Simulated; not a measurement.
Single-point calculation of GaGeSiP

The run: single-point calculation of GaGeSiP (slab, 4 atoms in the cell). Method and program: DFT PBE+D3(BJ), scalar-relativistic, plane waves, PAW, PAW set soft_1, no spin polarisation.

Figures and captions count atoms from 1; the log counts them from 0 in places.

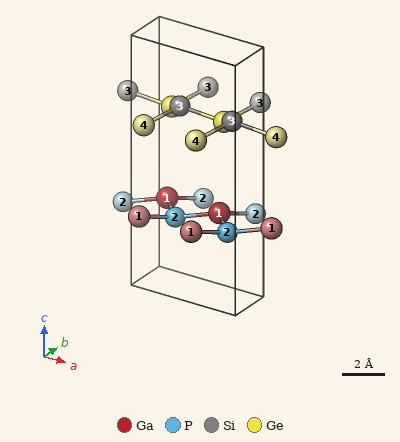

Figure 1. The input geometry (ball-and-stick view of the 2 × 1 repeat of the cell, with the vacuum cut short, seen slightly off an axis; neighbours outside the cell are drawn fainter; atoms are numbered from 1 in the order of the input). Near neighbours in the crystal (not all of them lie inside the picture): Ga has 3 P at 2.29 Å; P has 3 Ga at 2.29 Å; Si has 3 Ge at 2.33 Å; Ge has 3 Si at 2.33 Å.

### The input
```yaml
crystal:
  lattice:
    - [3.9009294053, 0.0, 0.0]
    - [-1.9504647027, 3.3783039634, 0.0]
    - [0.0, 0.0, 18.4848146972]
  atoms:
    - { symbol: Ga, position: [0.3333333333, 0.6666666667, 0.2649096005] }
    - { symbol: P, position: [0.6666666667, 0.3333333333, 0.2434430679] }
    - { symbol: Si, position: [0.6666666667, 0.5, 0.532048325] }
    - { symbol: Ge, position: [0.3333333333, 0.8333333333, 0.5002378995] }
basis:
  ecutwfc: 420
kpoints:
  mp_grid: { grid: [9, 9, 1] }
hamiltonian:
  xc: pbe
  pseudopotentials: { kind: paw, paw: { folder: soft_1 } }
  dispersion: d3bj
scf:
  occupations: { method: gaussian, width: 0.1 }
output:
  forces: true
  eigenvalues: true
efield:
  axis: 3
  dipole_correction: true
  ramp_width: 0.04
```

Run on 1 thread of Intel Xeon (Sapphire Rapids), 32 GiB of memory available, shared host.

Launch command:
```bash
dft run input.yaml --threads 1 --pin off --max-ram 3072MiB --backend cpu --events-out ev --progress --plain --runs-dir out
```

### What the program printed
```
Engine: dft, x86_64-unknown-linux-gnu
Pseudopotentials: kind: paw
Pseudopotential: Ga, paw, valence charge 13, recommended cutoff 420 eV (normal), [file]
Pseudopotential: P, paw, valence charge 5, recommended cutoff 420 eV (normal), [file]
Pseudopotential: Si, paw, valence charge 4, recommended cutoff 420 eV (normal), [file]
Pseudopotential: Ge, paw, valence charge 14, recommended cutoff 420 eV (normal), [file]
Functional definition: PBE
  parameter kappa = 0.804
  parameter beta = 0.06672455060314922
  exchange = pbe_x(kappa = kappa, mu = beta*pi^2/3)
  correlation = pbe_c(beta = beta)
Crystal: 4 atoms, lattice volume = 243.603 Å³
Basis set: ecut = 420 eV, 4837 PW (Γ), exchange–correlation on 54×54×250 points (8 copies of the dense FFT grid, shifted against one another)
Bands: 22, of which v1, the nominal top of the filled ones, is band 18 counted from 1 (17 counted from 0)
Symmetry: 1 space group operations
Space group: P1 (ITA 1), of the structure as read, at distance tolerance 6.2e-5 Å
k-points: 41 of 81 (time reversal used)
Non-local potential: Ga, projectors of the file, l = 0: 2, l = 1: 2, l = 2: 3, l = 3: 1
Non-local potential: P, projectors of the file, l = 0: 2, l = 1: 2, l = 2: 1
Non-local potential: Si, projectors of the file, l = 0: 2, l = 1: 2, l = 2: 1
Non-local potential: Ge, projectors of the file, l = 0: 2, l = 1: 2, l = 2: 3, l = 3: 1
PAW form: soft (Blöchl's): semilocal exchange-correlation on the pseudo side does not see the compensation charge
PAW one-centre angular grid: Ga, 590 points (default); XC on 64 Gauss nodes
PAW one-centre angular grid: P, 110 points (default); XC on 64 Gauss nodes
PAW one-centre angular grid: Si, 110 points (default); XC on 64 Gauss nodes
PAW one-centre angular grid: Ge, 590 points (default); XC on 64 Gauss nodes
Initial wavefunctions: pseudopotential atomic-orbital guess
Functional: x = pbe(κ = 0.804, μ = 0.2195149727645171), c = pbe(β = 0.06672455060314922)
SCF iter   1: F=—  HF=-9469.695635 eV  |F-HF|=—  |Δ(HF+E_count)|=         —  Δρ=2.64e-2  dr2=2.38e0  ethr=3.10e-3  p=0.000 e·Å  D=3.32e-7 V/Å  ΔV_dip=-0.00 eV  dr2_dipole=4.57e-2  V_vac-E_F(+/−)=5.76/5.76 eV  ⟨swp⟩=7.8  Hψ=5209  notcnv=0
efield: sawtooth ramp at fractional position 0.8677 (placed from the atoms, in the widest stretch of the axis that holds none; the zero of the levels goes with the place), width 0.0400; the density the first Hamiltonian is built on has a dipole p = 0.000 e·Å; the dipole correction subtracts the counter field D = 3.32e-7 V/Å, which shifts the + side's vacuum level by -0.00 eV against the − side's; the planar-averaged density in the ramp window peaks in size at 3.8e-6 e/Å³
preconditioner: auto → LDOS  [metal: Δε(μ)=0.054 eV  Ē_g=11.070 eV  σ=0.100 eV  W_gap=0.30  n_scr=40 (ndim 8)  ℏωp=12.1 eV  f_vac=0.490  D(μ)=0.52/eV (n_scr^D=2)  β→1.0]
SCF iter   2: F=—  HF=-9471.388358 eV  |F-HF|=—  |Δ(HF+E_count)|=    1.69e0  Δρ=3.57e-2  dr2=2.39e1  ethr=3.10e-3  p=0.257 e·Å  D=1.91e-1 V/Å  ΔV_dip=-3.53 eV  dr2_dipole=1.11e1  V_vac-E_F(+/−)=3.12/6.65 eV  ⟨swp⟩=4.7  Hψ=2402  notcnv=0  recentre
SCF iter   3: F=—  HF=-9469.167368 eV  |F-HF|=—  |Δ(HF+E_count)|=    2.22e0  Δρ=1.19e-2  dr2=4.68e-1  ethr=3.10e-3  p=0.023 e·Å  D=1.74e-2 V/Å  ΔV_dip=-0.32 eV  dr2_dipole=1.87e-2  V_vac-E_F(+/−)=5.23/5.56 eV  ⟨swp⟩=4.6  Hψ=2262  notcnv=0
SCF iter   4: F=—  HF=-9469.069525 eV  |F-HF|=—  |Δ(HF+E_count)|=   9.78e-2  Δρ=2.34e-3  dr2=2.53e-2  ethr=1.30e-3  p=0.057 e·Å  D=4.20e-2 V/Å  ΔV_dip=-0.78 eV  dr2_dipole=3.76e-4  V_vac-E_F(+/−)=4.60/5.37 eV  ⟨swp⟩=2.8  Hψ=1552  notcnv=0
SCF iter   5: F=—  HF=-9469.061462 eV  |F-HF|=—  |Δ(HF+E_count)|=   8.06e-3  Δρ=8.47e-4  dr2=1.73e-3  ethr=7.03e-5  p=0.048 e·Å  D=3.55e-2 V/Å  ΔV_dip=-0.66 eV  dr2_dipole=4.07e-4  V_vac-E_F(+/−)=4.63/5.29 eV  ⟨swp⟩=2.0  Hψ=1581  notcnv=0
SCF iter   6: F=—  HF=-9469.061041 eV  |F-HF|=—  |Δ(HF+E_count)|=   4.20e-4  Δρ=2.29e-4  dr2=3.27e-4  ethr=4.80e-6  p=0.050 e·Å  D=3.74e-2 V/Å  ΔV_dip=-0.69 eV  dr2_dipole=1.44e-4  V_vac-E_F(+/−)=4.61/5.30 eV  ⟨swp⟩=2.0  Hψ=1424  notcnv=0
SCF iter   7: F=—  HF=-9469.061055 eV  |F-HF|=—  |Δ(HF+E_count)|=   1.38e-5  Δρ=7.49e-5  dr2=1.46e-4  ethr=9.08e-7  p=0.051 e·Å  D=3.81e-2 V/Å  ΔV_dip=-0.70 eV  dr2_dipole=7.57e-5  V_vac-E_F(+/−)=4.60/5.30 eV  ⟨swp⟩=2.0  Hψ=1436  notcnv=0
SCF iter   8: F=—  HF=-9469.061038 eV  |F-HF|=—  |Δ(HF+E_count)|=   1.70e-5  Δρ=4.11e-5  dr2=6.58e-5  ethr=4.06e-7  p=0.053 e·Å  D=3.90e-2 V/Å  ΔV_dip=-0.72 eV  dr2_dipole=3.51e-5  V_vac-E_F(+/−)=4.59/5.32 eV  ⟨swp⟩=2.0  Hψ=1032  notcnv=0
SCF iter   9: F=—  HF=-9469.060993 eV  |F-HF|=—  |Δ(HF+E_count)|=   4.47e-5  Δρ=3.73e-5  dr2=4.20e-5  ethr=1.83e-7  p=0.053 e·Å  D=3.95e-2 V/Å  ΔV_dip=-0.73 eV  dr2_dipole=2.35e-5  V_vac-E_F(+/−)=4.59/5.32 eV  ⟨swp⟩=2.0  Hψ=1000  notcnv=0
SCF iter  10: F=—  HF=-9469.060978 eV  |F-HF|=—  |Δ(HF+E_count)|=   1.49e-5  Δρ=2.05e-5  dr2=2.85e-6  ethr=1.17e-7  p=0.055 e·Å  D=4.08e-2 V/Å  ΔV_dip=-0.76 eV  dr2_dipole=2.13e-7  V_vac-E_F(+/−)=4.59/5.34 eV  ⟨swp⟩=2.0  Hψ=1049  notcnv=0
SCF iter  11: F=—  HF=-9469.060978 eV  |F-HF|=—  |Δ(HF+E_count)|=   2.28e-7  Δρ=6.28e-6  dr2=1.56e-7  ethr=7.91e-9  p=0.055 e·Å  D=4.08e-2 V/Å  ΔV_dip=-0.75 eV  dr2_dipole=1.55e-8  V_vac-E_F(+/−)=4.59/5.34 eV  ⟨swp⟩=2.8  Hψ=1545  notcnv=0
SCF iter  12: F=-9469.060978 eV  HF=-9469.060978 eV  |F-HF|=1.55e-9  |Δ(HF+E_count)|=   1.06e-7  Δρ=1.88e-6  dr2=1.71e-8  ethr=2.78e-10  p=0.055 e·Å  D=4.08e-2 V/Å  ΔV_dip=-0.75 eV  dr2_dipole=2.40e-9  V_vac-E_F(+/−)=4.59/5.34 eV  ⟨swp⟩=7.9  Hψ=4551  notcnv=0
SCF 1 converged in 12 iterations: F = -9469.060978 eV  dr2 = 1.71e-8
  greatest PAW one-centre occupation: 0.998 electrons in one spin orbital (limit 2), on the Ge atom at site 3 (counted from 0), in its partial waves of l = 2
```

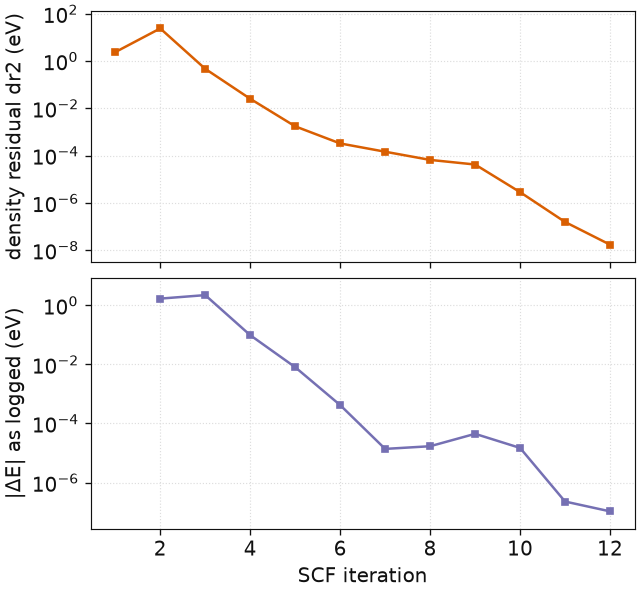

Figure 2. Convergence of the self-consistent field: density residual dr2 and size of the energy change against the SCF iteration. The residual comes down, with one marked jump up, by a factor of about 10, at step 2.

```
SCF converged after 12 iterations
Free energy (F): -9469.060978 eV
Harris-Foulkes:  -9469.060978 eV  (|F-HF|=1.55e-9)
Internal energy: -9469.058776 eV  (E = F + TS)
E sigma→0 (E₀):  -9469.059877 eV
Entropy (-TS):   -0.002202 eV (-0.551 meV/atom)
Fermi energy:    -0.764454 eV
Dipole field:    D = 0.040818 V/Å  (p = 0.054951 e·Å, saw-weighted, corrected)
Work function:   Φ+ = 4.5893 eV   Φ− = 5.3438 eV
Levels:          The Fermi level and band energies are counted from a zero that moves with the ramp; work functions are not
--- Per-component energies (eV) ---
  E_band       = -496.138606
  E_kinetic    = 309.381169
  E_local      = -13442.140162  (includes V_loc(G=0)·N_el)
  E_nonlocal   = 178.512425
  E_hartree    = 6693.596114
  E_xc         = -261.642447
  E_vxc        = -225.892367  (∫ρ·V_xc dr)
  E_paw        = -5071.946430  (= ΣΔE_a)
  E_vpaw       = -703.319738  (= ΣTr[D̂ρ^β])
  E_aug_tail   = -0.000152  (compensation charges beyond the density's cutoff)
  E_efield     = 0.001122  (sawtooth field / dipole correction)
  E_vefield    = 0.127705  (∫n·V_field dr)
  E_ewald      = 2125.913207
  E_disp       = -0.733621  (pairwise vdW)
  E_smearing   = -0.002202  (= −TS)
  E_closure    = -0.000000  (closes the sum)
  Σ components = -9469.060978   (vs F -9469.060978, Δ=0.00e0)
--- Forces (eV/Å), atoms counted from 1 ---
  atom   1  Ga    -0.00348391     0.00593619     0.06076603
  atom   2  P      0.00627866    -0.00942406     0.04882206
  atom   3  Si    -0.01186129     0.02035691     0.00706380
  atom   4  Ge     0.00906699    -0.01687000    -0.11671587
  max |Σ_I F_I| component: 6.40e-5 eV/Å
--- Band table (eV; the first three rows and the last of 41) ---
  k-point 0: bands = ["-25.1164", "-25.0872", "-25.0869", "-25.0484", "-25.0479", "-15.6730", "-15.5462", "-15.5460", "-15.4880", "-15.4878", "-12.1457", "-12.0925", "-4.1566", "-3.3390", "-1.6174", "-1.6170", "-1.5176", "-1.5163", "0.4649", "0.6632", "1.6592", "2.8123"]
  k-point 1: bands = ["-25.1156", "-25.0874", "-25.0872", "-25.0486", "-25.0468", "-15.6667", "-15.5494", "-15.5421", "-15.4897", "-15.4860", "-12.0175", "-11.9529", "-4.1192", "-3.3655", "-2.6647", "-2.5694", "-1.8504", "-1.7868", "1.2494", "1.4925", "1.8089", "2.9147"]
  k-point 2: bands = ["-25.1136", "-25.0887", "-25.0871", "-25.0489", "-25.0440", "-15.6535", "-15.5561", "-15.5340", "-15.4943", "-15.4794", "-11.6474", "-11.5361", "-4.9218", "-4.5952", "-3.2838", "-2.6637", "-2.3379", "-2.3127", "1.2667", "1.5536", "1.8504", "3.2511"]
  k-point 40: bands = ["-25.1102", "-25.0908", "-25.0871", "-25.0484", "-25.0401", "-15.6367", "-15.5623", "-15.5272", "-15.5002", "-15.4645", "-10.7187", "-10.3811", "-7.2485", "-6.7220", "-3.5579", "-3.4335", "-2.2607", "-1.7324", "0.4337", "1.4887", "1.8214", "2.3408"]
```

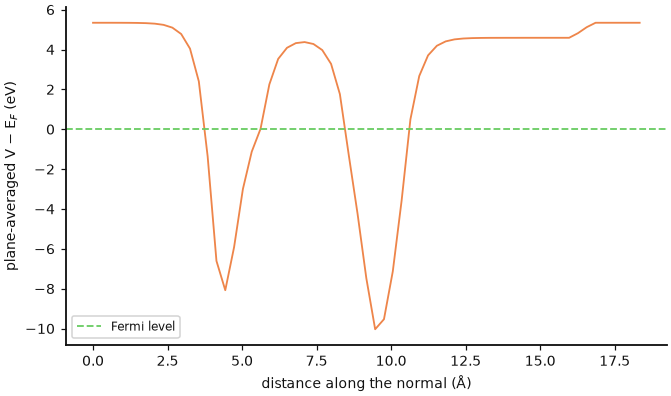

Figure 3. Plane average of the electrostatic potential energy of an electron across the cell, from the Fermi level. The vacuum level lies 4.59 eV above the Fermi level on the upper side and 5.34 eV on the lower.

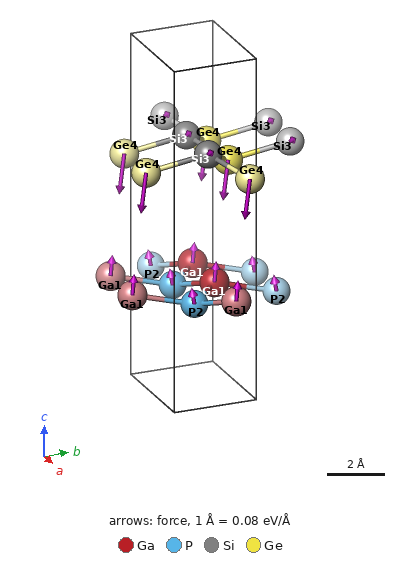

Figure 4. Forces on the atoms as pink arrows (ball-and-stick view of the 2 × 1 repeat of the cell, with the vacuum cut short, seen slightly off an axis; neighbours outside the cell are drawn fainter; atoms are numbered from 1 in the order of the input). The largest act on Ge4 (0.12 eV/Å); Ga1 (0.06 eV/Å); P2 (0.05 eV/Å). The geometry is not a stationary point of this energy.

### Key numbers

```csv
quantity,value
outcome,converged
electrons treated,36
free energy,−9469.0610 eV
"work function, top face",4.59 eV
"work function, bottom face",5.34 eV
Fermi energy,−0.764 eV
gap on the k-point mesh,0.10 eV
work function (upper face),4.59 eV
largest force (length of the vector),0.118 eV/Å
wall time,13 s
peak memory,0.59 GiB
```
